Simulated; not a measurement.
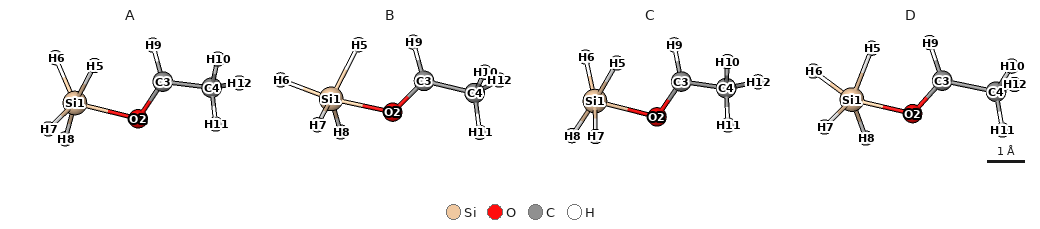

4 geometries from one constrained relaxation of C$_{2}$H$_{8}$OSi, in shuffled order. A ball-and-stick model, seen at a tilt.

The reaction that was planned forms Si1–H5 and breaks Si1–O2, C3–H5 (atoms numbered from 1 in input order).

Level of theory: RKS PBE0-D4/def2-SVP. Settings: held fixed: the distance between atoms 1 (Si) and 5 (H), the distance between atoms 1 (Si) and 2 (O), the distance between atoms 3 (C) and 5 (H), counting from 1; force threshold 0.04 eV/Å; at most 150 steps.

> Put them in the order of the run, from the start to the converged end.

C, A, D, B. They are steps 0, 5, 10, 17, at +90.2 kJ/mol, +57.2 kJ/mol, +26.3 kJ/mol relative to the last. After 17 geometry steps the energy has fallen by 90.2 kJ/mol. Largest force component left free by the constraints: 1.8 eV/Å at the start, 0.032 eV/Å at the end. The forces were under the threshold at step 15 (counted from 0), but the run went on from there. The atom that moves furthest after the best rigid fit is H6 (1.41 Å). Largest moves by element: H 1.41 Å, O 0.70 Å, C 0.41 Å, Si 0.17 Å. Among the contacts that change: Si1–H6 1.489 → 1.529 Å, O2–C3 1.247 → 1.221 Å, Si1–H7 1.483 → 1.507 Å, C3–H9 1.090 → 1.110 Å. Bond angles that change, for instance: O2–Si1–H6 104.8° → 171.8°, H6–Si1–H7 162.9° → 98.9°, H5–Si1–H8 175.9° → 119.4°. Among other motions, groups turn about O2–C3 by about 50°.

The PBE0-D4/def2-SVP run behind this (12 atoms in its input) took 22 s (wall time) on 4 threads of Arm Neoverse V2. The command was `dft run in.yaml --threads 4 --pin off --events-out ev --progress --plain --max-ram 9574MiB`. The host was shared, and the program was a development build.
